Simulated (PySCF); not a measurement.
**C$_{6}$H$_{12}$O: NMR shielding calculation**

The run: NMR shielding calculation of C$_{6}$H$_{12}$O. Method and program: GIAO PBE0/pcSseg-1 NMR shielding, non-relativistic, gas phase (PySCF 2.14.0).

The geometry comes from this level: PBE0-D3(BJ)/def2-SVP. Figures and captions count atoms from 1; the log counts them from 0 in places.

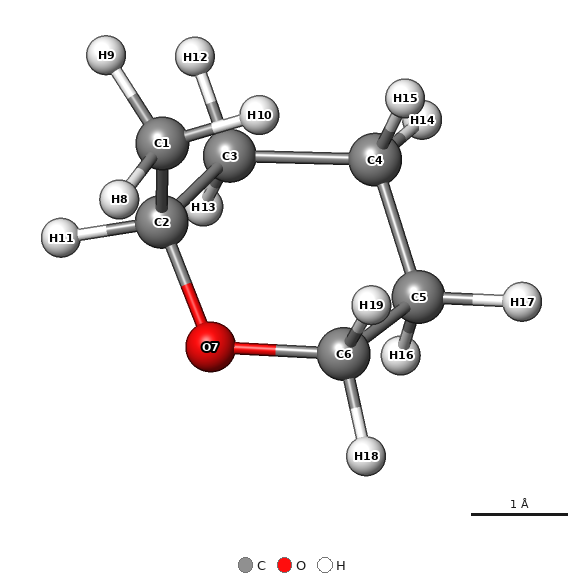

*The input geometry (ball-and-stick view, seen at a tilt; atoms are numbered from 1 in the order of the input).*

Bond lengths as drawn: C–C 1.52 to 1.53 Å, C–H 1.10 to 1.11 Å and C–O 1.41 to 1.42 Å.

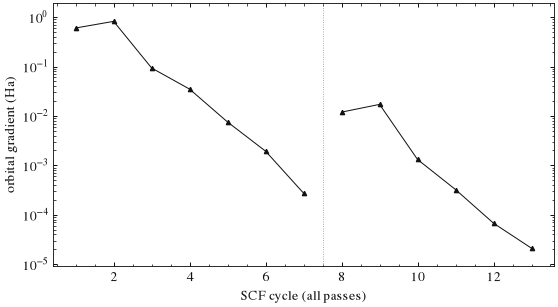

*Convergence of the self-consistent field: orbital gradient against the SCF cycle. The dotted line marks the change from a coarse to the final integration grid.*

The first 7 cycles use a coarse grid, the final grid takes over at cycle 8, and the field converges after 13 cycles in all.

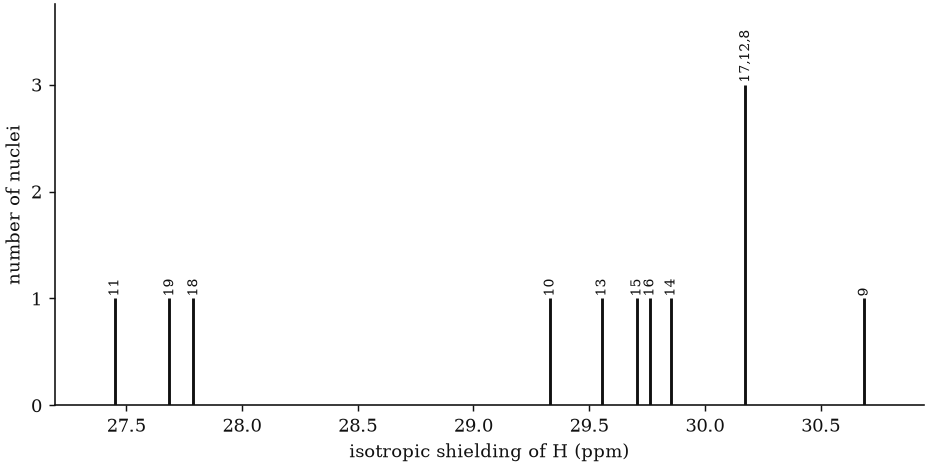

*Isotropic shieldings of the hydrogen nuclei in this fixed geometry, labelled by atom number; shielding grows to the right, so chemical shift grows to the left.*

The least shielded is H11 (27.4 ppm), the most shielded H9 (30.7 ppm).

The input that produced these results follows, with the program's output.

**Input file**
```
{"job": {"xc": "PBE0", "basis": "pcSseg-1", "kind": "nmr", "pop": false}, "charge": 0, "multiplicity": 1}
C      1.129021     1.553239     0.672509
C      1.233054     0.184630     0.009278
C      0.558662    -0.935435     0.805764
C     -0.961944    -0.868324     0.700717
C     -1.372672    -0.804834    -0.765795
C     -0.631550     0.323175    -1.465550
O      0.761303     0.202143    -1.325894
H      1.557534     2.321188     0.011998
H      1.687716     1.561190     1.620101
H      0.091708     1.840310     0.899475
H      2.303910    -0.056251    -0.089952
H      0.888685    -0.897393     1.856591
H      0.902608    -1.900196     0.395761
H     -1.419836    -1.736484     1.201192
H     -1.341109     0.025371     1.227791
H     -1.117703    -1.756966    -1.262216
H     -2.460578    -0.663205    -0.873183
H     -0.831041     0.317222    -2.547986
H     -0.987569     1.299872    -1.078063
```

The first line tells a small driver script what to run in PySCF; the rest is the geometry in Å.

Run as:
```bash
OMP_NUM_THREADS=1 python <driver script> task.json out
```

**The program's output**
```
coarse grid: 15048 points
cycle   1  E = -310.5460518250  dE =  7.664e-01  |g| = 6.016e-01  |ddm| = 3.670e+00
cycle   2  E = -310.4924130329  dE =  5.364e-02  |g| = 8.195e-01  |ddm| = 1.336e+00
cycle   3  E = -310.6214970543  dE = -1.291e-01  |g| = 9.329e-02  |ddm| = 8.779e-01
cycle   4  E = -310.6229267021  dE = -1.430e-03  |g| = 3.486e-02  |ddm| = 8.700e-02
cycle   5  E = -310.6231901372  dE = -2.634e-04  |g| = 7.521e-03  |ddm| = 3.344e-02
cycle   6  E = -310.6232010228  dE = -1.089e-05  |g| = 1.936e-03  |ddm| = 8.211e-03
cycle   7  E = -310.6232019031  dE = -8.803e-07  |g| = 2.739e-04  |ddm| = 1.738e-03
final grid: 142920 points
cycle   8  E = -310.6785199436  dE = -5.489e-05  |g| = 1.195e-02  |ddm| = 3.770e-02
cycle   9  E = -310.6784918532  dE =  2.809e-05  |g| = 1.713e-02  |ddm| = 2.070e-02
cycle  10  E = -310.6785499273  dE = -5.807e-05  |g| = 1.315e-03  |ddm| = 1.252e-02
cycle  11  E = -310.6785502734  dE = -3.461e-07  |g| = 3.239e-04  |ddm| = 1.517e-03
cycle  12  E = -310.6785502942  dE = -2.082e-08  |g| = 6.761e-05  |ddm| = 3.638e-04
cycle  13  E = -310.6785502951  dE = -9.235e-10  |g| = 2.107e-05  |ddm| = 8.780e-05
converged SCF energy = -310.6785502951

GIAO shielding tensors (ppm)
atom      isotropic    diamagn.    paramagn.     s11        s22        s33       span
  0 C      168.312     248.509     -80.196    141.741    176.426    186.770     45.028
  1 C      116.064     242.727    -126.663     90.875    105.563    151.753     60.878
  2 C      153.230     248.432     -95.202    142.542    153.512    163.636     21.095
  3 C      164.177     246.746     -82.568    154.231    167.265    171.037     16.806
  4 C      155.615     248.245     -92.630    147.695    155.745    163.404     15.709
  5 C      123.678     243.708    -120.030    101.035    114.540    155.459     54.424
  6 O      277.290     396.737    -119.447    211.641    292.705    327.523    115.882
  7 H       30.203      28.937       1.266     26.085     27.597     36.928     10.843
  8 H       30.687      29.182       1.505     26.461     28.349     37.251     10.790
  9 H       29.330      30.634      -1.304     25.197     29.906     32.886      7.689
 10 H       27.449      30.337      -2.887     24.300     25.823     32.226      7.926
 11 H       30.182      30.874      -0.693     26.424     28.079     36.042      9.618
 12 H       29.554      30.873      -1.320     25.608     27.727     35.327      9.719
 13 H       29.852      29.551       0.301     25.084     27.331     37.142     12.058
 14 H       29.705      30.863      -1.158     26.222     28.447     34.445      8.223
 15 H       29.761      29.883      -0.122     26.050     27.651     35.583      9.533
 16 H       30.138      29.326       0.812     26.213     27.402     36.801     10.588
 17 H       27.790      28.575      -0.785     22.995     26.670     33.706     10.711
 18 H       27.687      30.219      -2.532     23.667     27.063     32.331      8.664
```

**Key numbers**

```csv
quantity,value
outcome,converged
total energy,−310.678550 hartree
HOMO,−7.09 eV
LUMO,1.35 eV
dipole moment,1.41 D
"isotropic shielding, C",116.1 to 168.3 ppm
"isotropic shielding, O",277.3 ppm
"isotropic shielding, H",27.4 to 30.7 ppm
hardware,"1 CPU thread, shared host"
wall time,16 s
peak memory,0.93 GiB
```

Hardware used: one thread of AMD EPYC 9B45. The machine was shared with other jobs.
